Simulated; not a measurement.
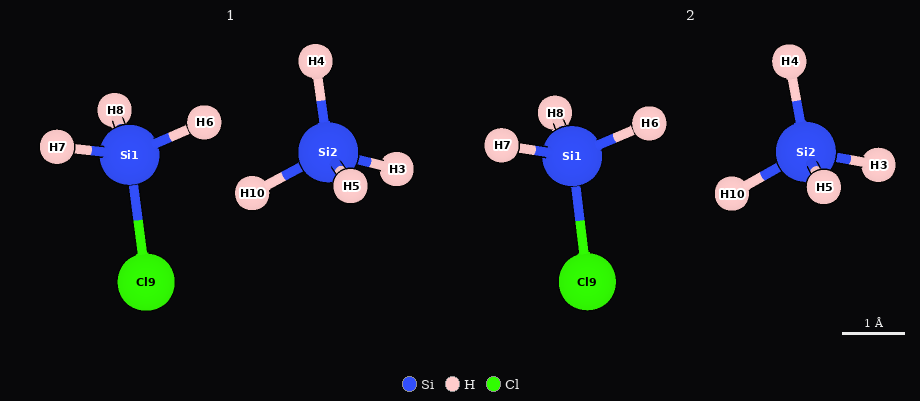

Two geometries of Si₂H₇Cl, drawn at one scale. One is the start of a relaxation, the other its converged end. The picture is a ball-and-stick view, seen at a tilt.

Computed with RKS B3LYP-D4/def2-SVP. Set-up: no spin polarisation; force threshold 0.03 eV/Å; at most 50 steps.

> Which geometry has the lower energy?

Structure 2 is the relaxed one. The run was meant to prepare an end point of a later path (reaction) calculation, from a guessed geometry; whether the relaxed structure still is that end point isn't judged here. H10 moves most after the best rigid fit: 0.39 Å. By element the largest moves are H 0.39 Å, Cl 0.33 Å, Si 0.31 Å. Near-neighbour distances that change, for instance: Si1–Si2 3.434 → 4.045 Å, Si1–Cl9 2.112 → 2.079 Å, Si2–H10 1.470 → 1.489 Å, Si1–H6 1.482 → 1.487 Å. The energy falls by 16.4 kJ/mol in 5 geometry steps. The largest force component goes from 0.55 to 0.011 eV/Å. Cost: 4.6 s on 2 threads of AMD EPYC 9R45 96-Core Processor (Zen 5), on a shared host, peak memory 0.19 GiB.

Limits of the set-up: the start holds two separate molecules, 2.6 Å apart at their closest, whose relative position is a soft coordinate.
